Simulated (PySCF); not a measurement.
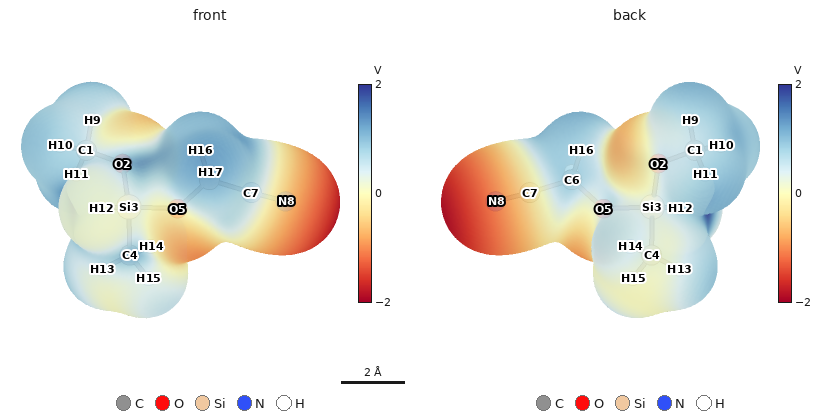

*C4H9NO2Si. The electrostatic potential painted on the density surface at 0.002 e/bohr³, seen from the front and from behind; red is negative and blue positive.*

Geometry: GFN2-xTB, MD frame at 250 fs, 200 K.

Method: PBE0/pcSseg-1, SCF density, gas phase, non-relativistic in PySCF.

```xyz
17

C    -1.2794    2.3149   -0.7049
O    -0.4082    1.3571   -0.2127
Si   -0.8172   -0.0459    0.4642
C    -1.5512   -1.2885   -0.8229
O     0.5644   -0.8441    0.8463
C     1.8959   -0.5075    1.0736
C     2.8735   -1.4144    0.4355
N     3.7042   -2.1265    0.0973
H    -0.7096    3.1508   -1.0761
H    -1.9058    2.7418    0.1503
H    -1.9446    1.8676   -1.4395
H    -1.5569    0.1960    1.7327
H    -2.5597   -1.2433   -1.1644
H    -0.8715   -1.2567   -1.6464
H    -1.3323   -2.2697   -0.4431
H     2.0346    0.5254    0.6317
H     2.0781   -0.4062    2.2065
```

Question: Describe the electrostatic potential map.

Answer: The most negative region (about −1.8 V) lies over N8, the most positive (about +1.7 V) over Si3. N8 is a likely acceptor of a hydrogen bond.

The PBE0/pcSseg-1 NMR shielding run behind this (17 atoms in its input) took 33 s of wall time on one thread of Arm Neoverse V1, with a peak memory of 0.84 GiB. The host was shared, so the time is rough.
